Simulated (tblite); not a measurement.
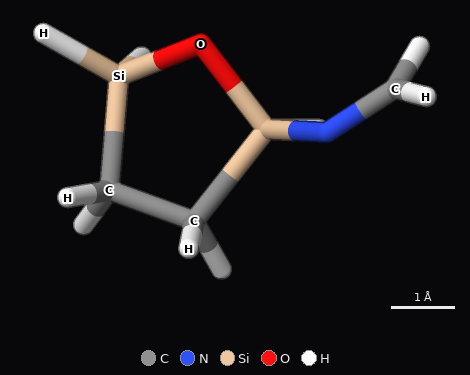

Figure 1. The input geometry (stick view, seen at a tilt).

# Geometry relaxation of C₃H₉NOSi₂ (part 1 of 4)

- system: C₃H₉NOSi₂
- method: GFN2-xTB geometry optimisation, gas phase (tblite 0.8.0)

It belongs to a series of runs on one base structure; here: H on Si replaced by N=CH2.

Input
```
{"job": {"kind": "relax", "xc": "GFN2-xTB", "basis": "xTB"}, "charge": 0, "multiplicity": 1}
C      3.220500    -0.588200     0.476900
N      1.983300    -0.813200     0.770800
Si     0.654600    -0.152700    -0.118400
C     -0.932100    -1.058800     0.234100
C     -2.014800    -0.051800     0.446400
Si    -1.306800     1.622900     0.074000
O      0.366700     1.443200     0.426000
H      3.961800    -1.066700     1.136600
H      3.540300     0.022600    -0.335900
H      0.881700    -0.222600    -1.558600
H     -1.135500    -1.783800    -0.567500
H     -0.782600    -1.622200     1.201600
H     -2.913600    -0.242400    -0.184200
H     -2.280100    -0.089000     1.514200
H     -1.411300     2.033800    -1.309500
H     -1.839500     2.577700     1.049400
```

The first line tells a small driver script what to run in tblite; the rest is the geometry in Å.

Launched with:
```bash
OMP_NUM_THREADS=1 python <driver script> task.json out
```

Output
```
step      E/eV     max force
  0    -585.13061    3.169
  1    -585.37411    3.056
  2    -585.47879    0.770
  3    -585.52215    0.543
  4    -585.58239    0.445
  5    -585.60948    0.522
  6    -585.63501    0.351
  7    -585.64928    0.305
  8    -585.66358    0.302
  9    -585.67519    0.272
 10    -585.68428    0.235
 11    -585.69186    0.201
 12    -585.69949    0.248
 13    -585.70701    0.222
 14    -585.71380    0.215
 15    -585.71891    0.204
 16    -585.72329    0.154
 17    -585.72863    0.192
 18    -585.73477    0.235
 19    -585.74084    0.219
 20    -585.74647    0.178
 21    -585.75197    0.178
 22    -585.75797    0.189
 23    -585.76517    0.204
 24    -585.77245    0.209
 25    -585.77873    0.202
 26    -585.78518    0.197
 27    -585.79276    0.204
 28    -585.80053    0.302
 29    -585.80769    0.311
 30    -585.81031    0.423
 31    -585.81916    0.196
 32    -585.82460    0.183
 33    -585.83297    0.187
 34    -585.83734    0.212
 35    -585.84211    0.163
 36    -585.84847    0.165
 37    -585.85437    0.160
 38    -585.85932    0.161
 39    -585.86320    0.161
 40    -585.86638    0.156
 41    -585.86681    0.375
 42    -585.87137    0.145
 43    -585.87345    0.108
 44    -585.87682    0.077
 45    -585.87730    0.062
 46    -585.87797    0.054
 47    -585.87831    0.055
 48    -585.87887    0.056
 49    -585.87934    0.049
 50    -585.87981    0.060
 51    -585.88024    0.046
 52    -585.88063    0.047
 53    -585.88097    0.048
 54    -585.88128    0.049
 55    -585.88156    0.052
 56    -585.88183    0.039
 57    -585.88209    0.044
 58    -585.88241    0.043
 59    -585.88272    0.053
 60    -585.88312    0.047
 61    -585.88350    0.052
 62    -585.88394    0.059
 63    -585.88446    0.057
 64    -585.88507    0.066
 65    -585.88555    0.057
 66    -585.88581    0.042
 67    -585.88599    0.031
 68    -585.88619    0.071
 69    -585.88652    0.049
 70    -585.88713    0.091
 71    -585.88769    0.121
 72    -585.88837    0.117
 73    -585.88951    0.078
 74    -585.89093    0.095
 75    -585.89236    0.089
 76    -585.89337    0.095
 77    -585.89418    0.087
 78    -585.89502    0.097
 79    -585.89676    0.092
 80    -585.89933    0.104
 81    -585.90075    0.085
 82    -585.90183    0.067
 83    -585.90294    0.074
 84    -585.90377    0.077
 85    -585.90471    0.092
 86    -585.90608    0.093
 87    -585.90773    0.090
 88    -585.90897    0.097
 89    -585.91002    0.102
 90    -585.91084    0.063
 91    -585.91142    0.053
 92    -585.91219    0.045
 93    -585.91285    0.064
 94    -585.91376    0.105
 95    -585.91509    0.086
 96    -585.91678    0.199
 97    -585.91855    0.108
 98    -585.91983    0.096
 99    -585.92039    0.102
100    -585.92084    0.065
101    -585.92119    0.041
102    -585.92146    0.035
103    -585.92166    0.036
104    -585.92188    0.032
105    -585.92214    0.039
106    -585.92241    0.028
107    -585.92253    0.026
108    -585.92259    0.020
109    -585.92264    0.014
110    -585.92267    0.014
111    -585.92271    0.013
112    -585.92275    0.014
113    -585.92279    0.010
114    -585.92281    0.008
```

Trajectory as extended XYZ (Å, eV, eV/Å), 50 of the 115 frames kept, from step=0 to step=114
```
16
Properties=species:S:1:pos:R:3:forces:R:3 step=0 energy=-585.13061
C     3.2205   -0.5882    0.4769   -2.4260  -1.1850   1.6600
N     1.9833   -0.8132    0.7708    2.4700   0.6570  -0.6170
Si    0.6546   -0.1527   -0.1184    0.8780   1.2800   0.3240
C    -0.9321   -1.0588    0.2341    0.7450  -1.7170   0.8950
C    -2.0148   -0.0518    0.4464   -1.3090  -0.0110  -0.0180
Si   -1.3068    1.6229    0.0740    1.2530   1.4470   0.8220
O     0.3667    1.4432    0.4260   -1.6470  -1.7230  -1.2090
H     3.9618   -1.0667    1.1366   -0.1980   0.3240  -0.4380
H     3.5403    0.0226   -0.3359    0.2940   0.2640  -0.4450
H     0.8817   -0.2226   -1.5586    0.0680   0.3340  -0.1990
H    -1.1355   -1.7838   -0.5675   -0.1250   0.1410   0.4420
H    -0.7826   -1.6222    1.2016   -0.2340   0.0790  -1.0910
H    -2.9136   -0.2424   -0.1842    0.4350  -0.0780   0.6920
H    -2.2801   -0.0890    1.5142   -0.4470   0.0660  -0.4580
H    -1.4113    2.0338   -1.3095    0.0000   0.0490  -0.2080
H    -1.8395    2.5777    1.0494    0.2450   0.0730  -0.1520
16
Properties=species:S:1:pos:R:3:forces:R:3 step=2 energy=-585.47879
C     3.2079   -0.6047    0.5015   -0.6330   0.2300  -0.2410
N     1.9964   -0.8018    0.7651    0.7150   0.2420   0.1540
Si    0.6780   -0.1256   -0.1099   -0.0510  -0.3950  -0.3190
C    -0.9142   -1.0931    0.2537    0.0940   0.5860  -0.2560
C    -2.0372   -0.0515    0.4461    0.7480   0.1020   0.0230
Si   -1.2788    1.6574    0.0933   -0.3050   0.0880  -0.0590
O     0.3239    1.3976    0.3939   -0.3880  -0.3730  -0.3660
H     3.9572   -1.0590    1.1257    0.2510  -0.1060   0.1030
H     3.5467    0.0240   -0.3406    0.0780  -0.2860   0.2940
H     0.8839   -0.2121   -1.5632    0.0790   0.3490  -0.0070
H    -1.1391   -1.7818   -0.5559   -0.0680  -0.1280   0.1670
H    -0.7886   -1.6253    1.1774   -0.0460  -0.6100   0.2070
H    -2.9058   -0.2460   -0.1675   -0.1910  -0.2000   0.1060
H    -2.2947   -0.0871    1.5029   -0.4890   0.0420  -0.0810
H    -1.4109    2.0352   -1.3137    0.0350   0.0490   0.0800
H    -1.8324    2.5825    1.0472    0.1710   0.4090   0.1960
16
Properties=species:S:1:pos:R:3:forces:R:3 step=5 energy=-585.60948
C     3.2081   -0.5976    0.5018    0.3170  -0.1160   0.2440
N     2.0100   -0.7772    0.7848   -0.1450   0.0790   0.1260
Si    0.6896   -0.1560   -0.1324   -0.0500  -0.1230  -0.0130
C    -0.8986   -1.0823    0.2558   -0.1950  -0.4210   0.2390
C    -2.0082   -0.0429    0.4465   -0.4530  -0.1210   0.0800
Si   -1.3043    1.6802    0.0956   -0.2270  -0.0960   0.0060
O     0.2791    1.3500    0.3467    0.1710   0.1840  -0.0840
H     3.9703   -1.0591    1.1227    0.0520   0.0090   0.0350
H     3.5615    0.0049   -0.3274    0.1590   0.0530  -0.2190
H     0.8955   -0.1718   -1.5729    0.1420   0.1850  -0.2470
H    -1.1473   -1.7890   -0.5339   -0.0640   0.0190  -0.0110
H    -0.7963   -1.6746    1.1702   -0.0030  -0.0090  -0.1400
H    -2.9042   -0.2645   -0.1438    0.2200  -0.0710  -0.0050
H    -2.3441   -0.0815    1.4864   -0.0350   0.0400  -0.0270
H    -1.4094    2.0434   -1.3100   -0.0930   0.1460  -0.0610
H    -1.8094    2.6270    1.0659    0.2050   0.2430   0.0760
16
Properties=species:S:1:pos:R:3:forces:R:3 step=7 energy=-585.64928
C     3.2192   -0.5981    0.5132    0.0720   0.0610  -0.0200
N     2.0162   -0.7590    0.8014    0.0090   0.0530  -0.0560
Si    0.6904   -0.1768   -0.1447   -0.0830   0.1740   0.0640
C    -0.9042   -1.0972    0.2678   -0.1420  -0.0500   0.0020
C    -2.0156   -0.0473    0.4531   -0.1060  -0.1500   0.0760
Si   -1.3284    1.6848    0.0979    0.1480  -0.0910   0.0640
O     0.2651    1.3371    0.3164    0.0230   0.1340  -0.0800
H     3.9828   -1.0601    1.1264    0.0680  -0.0080   0.1380
H     3.5784   -0.0042   -0.3317    0.0560  -0.1020  -0.0240
H     0.9106   -0.1396   -1.5924    0.0990   0.0540  -0.0430
H    -1.1566   -1.7929   -0.5250   -0.1220  -0.0540  -0.1400
H    -0.8001   -1.7029    1.1629    0.0020  -0.0330   0.1330
H    -2.8943   -0.2801   -0.1362   -0.0950  -0.1170  -0.2650
H    -2.3721   -0.0764    1.4794    0.0080  -0.0160   0.2250
H    -1.4156    2.0574   -1.3113   -0.1670   0.1250   0.0210
H    -1.7835    2.6644    1.0791    0.2310   0.0210  -0.0910
16
Properties=species:S:1:pos:R:3:forces:R:3 step=9 energy=-585.67519
C     3.2306   -0.5960    0.5212   -0.1210   0.0600  -0.0940
N     2.0217   -0.7437    0.8060    0.1000   0.0780  -0.1620
Si    0.6843   -0.1790   -0.1484    0.0310   0.1100  -0.0170
C    -0.9183   -1.1121    0.2752    0.1000   0.1510  -0.1310
C    -2.0317   -0.0605    0.4626    0.0980   0.0110  -0.0080
Si   -1.3357    1.6789    0.1019    0.1010  -0.0040  -0.0200
O     0.2632    1.3435    0.2949   -0.0560  -0.0260  -0.0410
H     3.9942   -1.0605    1.1388   -0.0470   0.0640   0.0880
H     3.5935   -0.0165   -0.3379    0.0300  -0.1670   0.0920
H     0.9272   -0.1168   -1.6063    0.0170  -0.0220   0.2090
H    -1.1712   -1.7983   -0.5300   -0.0860  -0.0170  -0.0160
H    -0.8023   -1.7205    1.1674   -0.0300  -0.0240   0.0900
H    -2.8935   -0.2977   -0.1513   -0.1260  -0.0620  -0.1090
H    -2.3869   -0.0752    1.4914   -0.0390  -0.0910   0.0990
H    -1.4330    2.0753   -1.3094   -0.1810   0.0400   0.1600
H    -1.7496    2.6880    1.0799    0.2110  -0.1000  -0.1400
16
Properties=species:S:1:pos:R:3:forces:R:3 step=12 energy=-585.69949
C     3.2380   -0.5921    0.5229    0.0340  -0.0620   0.0300
N     2.0273   -0.7214    0.7942   -0.0800  -0.0040   0.0420
Si    0.6830   -0.1720   -0.1529    0.0030  -0.0860   0.0040
C    -0.9205   -1.1163    0.2734    0.0220  -0.0040   0.0290
C    -2.0438   -0.0711    0.4686    0.0030   0.0380  -0.0600
Si   -1.3365    1.6701    0.1026   -0.1040  -0.0580  -0.0200
O     0.2595    1.3488    0.2727    0.0320  -0.0130   0.0430
H     3.9941   -1.0501    1.1599   -0.1220   0.0860   0.0570
H     3.6151   -0.0443   -0.3401    0.1100  -0.0190  -0.1090
H     0.9449   -0.0993   -1.5964   -0.0010  -0.0490   0.0160
H    -1.1928   -1.8020   -0.5330    0.0550   0.0710   0.0990
H    -0.8081   -1.7324    1.1723   -0.0050   0.1280  -0.1620
H    -2.8993   -0.3179   -0.1699    0.1040   0.0700   0.1920
H    -2.4031   -0.0872    1.5054    0.0110  -0.1040  -0.2250
H    -1.4738    2.0972   -1.2896   -0.1610   0.0020   0.0180
H    -1.6916    2.6990    1.0661    0.0980   0.0050   0.0460
16
Properties=species:S:1:pos:R:3:forces:R:3 step=14 energy=-585.71380
C     3.2413   -0.5920    0.5231    0.0580  -0.0140   0.0100
N     2.0288   -0.7048    0.7888   -0.0440  -0.0570   0.1330
Si    0.6835   -0.1737   -0.1570   -0.0390  -0.0240   0.0470
C    -0.9177   -1.1140    0.2712   -0.0890  -0.0400   0.0310
C    -2.0452   -0.0743    0.4674   -0.0100  -0.0250  -0.0250
Si   -1.3440    1.6619    0.1019   -0.0060   0.0360   0.0530
O     0.2545    1.3465    0.2579    0.0040   0.0150   0.0410
H     3.9844   -1.0354    1.1807   -0.0490   0.0360   0.1020
H     3.6392   -0.0690   -0.3472    0.0460  -0.0250  -0.1130
H     0.9571   -0.0904   -1.5863    0.0090  -0.0700  -0.2030
H    -1.2039   -1.7998   -0.5262    0.0970   0.0160  -0.0300
H    -0.8129   -1.7336    1.1645    0.0540   0.0960  -0.0390
H    -2.8980   -0.3275   -0.1669    0.0450   0.0710   0.0660
H    -2.4165   -0.1050    1.4967    0.0470  -0.0470  -0.1060
H    -1.5171    2.1123   -1.2728   -0.1440  -0.0150  -0.1100
H    -1.6410    2.7075    1.0601    0.0200   0.0470   0.1420
16
Properties=species:S:1:pos:R:3:forces:R:3 step=16 energy=-585.72329
C     3.2436   -0.5926    0.5231   -0.0200   0.0240   0.0090
N     2.0295   -0.6975    0.7918    0.0430  -0.0040   0.0320
Si    0.6821   -0.1758   -0.1578    0.0370   0.0350  -0.0560
C    -0.9198   -1.1123    0.2694    0.0050   0.0140  -0.0560
C    -2.0447   -0.0765    0.4645    0.0240   0.0230  -0.0010
Si   -1.3489    1.6597    0.1039    0.0480   0.1390   0.0280
O     0.2520    1.3462    0.2524   -0.0330  -0.0160  -0.0060
H     3.9741   -1.0226    1.2015    0.0220   0.0270   0.0810
H     3.6568   -0.0882   -0.3578   -0.0670  -0.1040   0.0120
H     0.9647   -0.0913   -1.5901   -0.0200  -0.0810  -0.1200
H    -1.2044   -1.7975   -0.5245    0.0730  -0.0580  -0.1220
H    -0.8123   -1.7275    1.1586    0.0660  -0.0080   0.1150
H    -2.8961   -0.3284   -0.1619   -0.0850   0.0330  -0.1170
H    -2.4215   -0.1206    1.4853    0.0240   0.0050   0.1030
H    -1.5560    2.1201   -1.2673   -0.1000  -0.0570  -0.0430
H    -1.6067    2.7138    1.0651   -0.0170   0.0260   0.1420
16
Properties=species:S:1:pos:R:3:forces:R:3 step=19 energy=-585.74084
C     3.2463   -0.5938    0.5289   -0.0550  -0.0250   0.1000
N     2.0306   -0.6876    0.7990   -0.0160   0.1280  -0.1360
Si    0.6866   -0.1744   -0.1687    0.0390   0.0000  -0.1440
C    -0.9191   -1.1100    0.2586    0.1190   0.0290  -0.0480
C    -2.0448   -0.0745    0.4576   -0.0170   0.0280   0.0130
Si   -1.3511    1.6757    0.1111   -0.0500  -0.0080   0.0170
O     0.2480    1.3459    0.2465    0.0040  -0.0110  -0.1330
H     3.9582   -0.9950    1.2460    0.0800   0.0560  -0.0250
H     3.6714   -0.1344   -0.3745   -0.1140  -0.1430   0.1210
H     0.9700   -0.1124   -1.6133   -0.0480  -0.0390   0.0910
H    -1.1888   -1.8004   -0.5395    0.0230  -0.0180   0.0190
H    -0.7996   -1.7100    1.1609    0.0130  -0.0130  -0.0410
H    -2.9019   -0.3183   -0.1694    0.0140   0.0380  -0.0940
H    -2.4191   -0.1448    1.4790    0.0200   0.0820   0.0660
H    -1.6342    2.1193   -1.2640    0.0230  -0.0680   0.1570
H    -1.5603    2.7236    1.0979   -0.0350  -0.0350   0.0380
16
Properties=species:S:1:pos:R:3:forces:R:3 step=21 energy=-585.75197
C     3.2471   -0.5956    0.5406   -0.0150  -0.0370   0.0640
N     2.0285   -0.6693    0.7951   -0.0900   0.0790   0.0120
Si    0.6921   -0.1731   -0.1867   -0.0820  -0.0020  -0.0140
C    -0.9113   -1.1079    0.2496   -0.0430   0.0160   0.0300
C    -2.0467   -0.0729    0.4553    0.0150  -0.0470   0.0040
Si   -1.3561    1.6859    0.1189   -0.0410  -0.1350   0.0930
O     0.2428    1.3433    0.2272    0.0240   0.0760  -0.1590
H     3.9561   -0.9732    1.2735    0.0340   0.0450  -0.0050
H     3.6740   -0.1769   -0.3759   -0.0030  -0.0760   0.0140
H     0.9719   -0.1249   -1.6242   -0.0160  -0.0170  -0.0430
H    -1.1791   -1.8045   -0.5474    0.0070   0.0440   0.0980
H    -0.7909   -1.7036    1.1590    0.0160   0.0360  -0.1540
H    -2.9041   -0.3116   -0.1822    0.1420   0.0470   0.0380
H    -2.4193   -0.1529    1.4810    0.0370   0.0720  -0.0900
H    -1.6831    2.1158   -1.2496    0.0560  -0.0170   0.1430
H    -1.5296    2.7304    1.1217   -0.0430  -0.0860  -0.0310
16
Properties=species:S:1:pos:R:3:forces:R:3 step=23 energy=-585.76517
C     3.2455   -0.5996    0.5592   -0.0270   0.0080  -0.0530
N     2.0212   -0.6360    0.7909   -0.0340   0.0020   0.1960
Si    0.6928   -0.1712   -0.2116   -0.0750   0.0420   0.0950
C    -0.9041   -1.1023    0.2394   -0.1250   0.0000   0.0440
C    -2.0461   -0.0748    0.4532    0.0740  -0.0390   0.0090
Si   -1.3660    1.6870    0.1362    0.0650  -0.0850   0.0810
O     0.2361    1.3458    0.1850    0.0210   0.1320  -0.1330
H     3.9551   -0.9400    1.3111   -0.0930   0.0310   0.0270
H     3.6809   -0.2420   -0.3761    0.0790  -0.0430  -0.0590
H     0.9754   -0.1393   -1.6400    0.0100  -0.0150  -0.2030
H    -1.1699   -1.8067   -0.5489   -0.0470   0.0320   0.0230
H    -0.7794   -1.6960    1.1453    0.0510  -0.0040  -0.0370
H    -2.8965   -0.3026   -0.1965    0.1150   0.0080   0.0690
H    -2.4205   -0.1597    1.4769    0.0050   0.0050  -0.0880
H    -1.7461    2.1133   -1.2155    0.0570   0.0460   0.0710
H    -1.4860    2.7331    1.1473   -0.0750  -0.1200  -0.0430
```

Time and hardware: the GFN2-xTB geometry optimisation behind this (16 atoms in its input) took 1.4 s (wall time) on one thread of Arm Neoverse N1, with a peak memory of 0.18 GiB. The host was shared with other jobs.
